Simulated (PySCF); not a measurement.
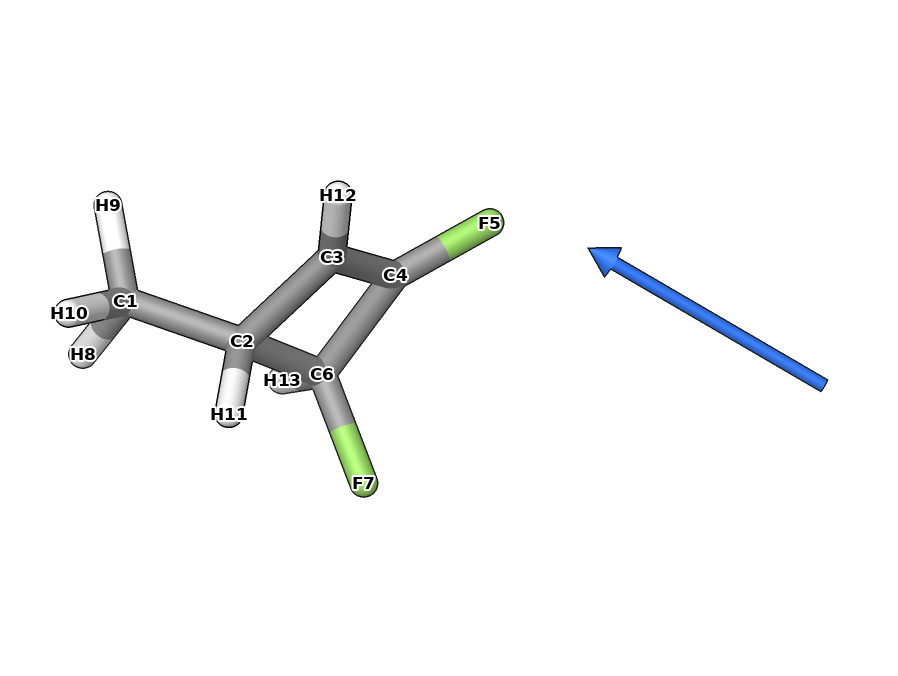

The arrow beside the molecule shows the direction of the dipole moment, from the negative to the positive end (its length means nothing). Geometry: a distorted geometry made from a computed GFN2-xTB structure, not a minimum. Properties computed with ωB97X-D/def2-SVPD, gas phase (PySCF 2.14.0).

Q: Estimate the dipole moment.

A: 2.08 D; it points from the side of F7 to the side of H9, H10 (the outermost atoms at the two ends).

The TDDFT wB97X-D/def2-SVPD run behind this (13 atoms in its input) took 18 s of wall time on one thread (processor not recorded).
